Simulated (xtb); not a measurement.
**SiH2SeF2 (SMILES F[SiH](F)[SeH]) in xtb**

Aim: energy and one-electron properties of SiH2SeF2.

Program for the calculation: xtb 6.7.1.

4 further runs of the same task are left out: 1 that didn't finish, 3 set aside as unsound or not needed.

### Step 1. The system as given

SiH2SeF2 has 6 atoms, charge 0, and is taken as a singlet. SMILES: `F[SiH](F)[SeH]`. All atoms were displaced at random from a relaxed shape.

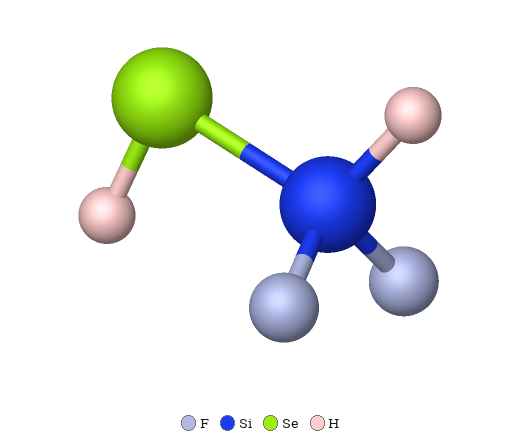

Viewed from a chosen angle; fluorine light blue, silicon blue, selenium green, hydrogen pink.

### Step 2. The job

File .CHRG:

```
0
```

File .UHF:

```
0
```

File detailed.inp:

```
$scc
   broydamp=0.02
$end
```

File coord:

```
$coord
     -0.451521711587     -3.125516303277      0.807478083326  f
      0.889675500569     -0.584811654062      0.024812104016  si
      1.206425724401     -0.733570894592     -2.984314077519  f
     -1.360064237785      2.787517998900      1.228784963907  se
      3.373907574276     -0.503806654004      1.236767167058  h
     -3.523469948410      1.998631041188     -0.339343789377  h
$end
```

Command:

```
$ xtb --gfn 1 --iterations 8 --input detailed.inp --fod -P 1 -- coord > xtb.out 2> xtb.err
```

What it wrote:

```text
* xtb version 6.7.1
   ID    Z sym.   atoms
    1    9 f      1, 3
    2   14 si     2
    3   34 se     4
    4    1 h      5, 6

           -------------------------------------------------
          |                Calculation Setup                |
           -------------------------------------------------

          program call               : xtb --gfn 1 --iterations 8 --input detailed.inp --fod -P 1 -- coord
          coordinate file            : coord
          omp threads                :                     1

           -------------------------------------------------
          |                 G F N 1 - x T B                 |
           -------------------------------------------------

[... 2 lines left out ...]
        zeta-weighting                 0.000000
[... 33 lines left out ...]
          :  -> SCF convergence          0.1000000E-05 Eh   :
          :  -> wf. convergence          0.2000000E-04 e    :
[... 12 lines left out ...]
   *** convergence criteria cannot be satisfied within 8 iterations ***
[... 1 line left out ...]
         #    Occupation            Energy/Eh            Energy/eV
      -------------------------------------------------------------
         1        2.0000           -0.8742103             -23.7885
       ...           ...                  ...                  ...
         7        2.0000           -0.5426994             -14.7676
         8        2.0000           -0.5378363             -14.6353
         9        2.0000           -0.5213833             -14.1876
[... 8 lines of this table left out ...]
        18        0.0000           -0.0725716              -1.9748
       ...           ...                  ...                  ...
        30                          1.3031568              35.4607
      -------------------------------------------------------------
                  HL-Gap            0.2225271 Eh            6.0553 eV
             Fermi-level           -0.2887253 Eh           -7.8566 eV

 SCC (total)                   0 d,  0 h,  0 min,  0.005 sec
 SCC setup                      ...        0 min,  0.000 sec (  1.530%)
 Dispersion                     ...        0 min,  0.000 sec (  0.674%)
 classical contributions        ...        0 min,  0.000 sec (  0.310%)
 integral evaluation            ...        0 min,  0.002 sec ( 27.508%)
 iterations                     ...        0 min,  0.001 sec ( 24.272%)
 molecular gradient             ...        0 min,  0.002 sec ( 41.610%)
 printout                       ...        0 min,  0.000 sec (  3.895%)

########################################################################
[ERROR] Program stopped due to fatal error
-3- Single point calculation terminated
-2- xtb_calculator_singlepoint: Electronic structure method terminated
-1- scf: Self consistent charge iterator did not converge
########################################################################
```

Standard error:

```text
ERROR STOP
Error termination. Backtrace:
abnormal termination of xtb
```

Run time: 0.072 s. Hardware: 1 thread of Intel Xeon Platinum 8375C at 2.90GHz (Ice Lake), shared host.

### Step 3. Reading the log

The run stopped without converging.

The log says `1- scf: Self consistent charge iterator did not converge`. What is wrong: the iteration cap is too low for convergence, and the convergence aids are set badly. The sound input differs in these keys, not all of which need be the cause: broyden damping at its default in place of 0.02; iteration cap at its default in place of 8.
